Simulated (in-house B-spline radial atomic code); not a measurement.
The plutonium ion Pu¹⁰⁺; electrons: [Kr] 4d9 4f14 5s2 5p6 5d10 5f3 6s2 6p2 (4d3/2: 4, 4d5/2: 5, 5f5/2: 1.2857, 5f7/2: 1.7143, 6p1/2: 0.6667, 6p3/2: 1.3333). Method: Dirac-Hartree-Fock, average of configuration, Fermi nucleus, basis-set limit; computed with an in-house B-spline radial code.

```
Z = 94
electrons = 84.0
configuration = 1s2 2s2 2p6 3s2 3p6 3d10 4s2 4p6 4d-4 4d+5 4f14 5s2 5p6 5d10 5f3 6s2 6p2
hamiltonian = dirac
method = hf
spin_polarised = False
nucleus = fermi
rms_radius = 5.8948
mass_number = 244
atomic_mass = 244.064204401
speed_of_light = 137.035999084
```

Wanted: the radial probability densities P² (large components) of 5f7/2 and 6p3/2.

5f7/2: outer maximum at 0.900 bohr, ⟨r⟩ = 1.04 bohr, 1 node, eigenvalue −152.5 eV; 6p3/2: outer maximum at 1.44 bohr, ⟨r⟩ = 1.50 bohr, 4 nodes, eigenvalue −151.5 eV.

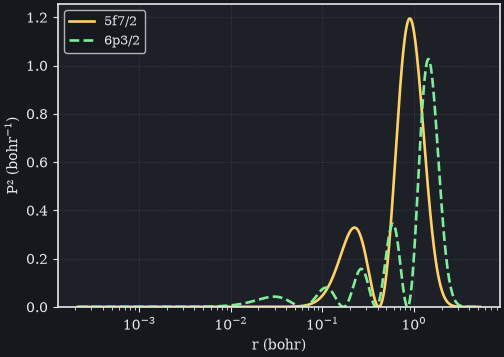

Run time: the run behind this needed 1.1 s (wall time) on one thread (processor not recorded).
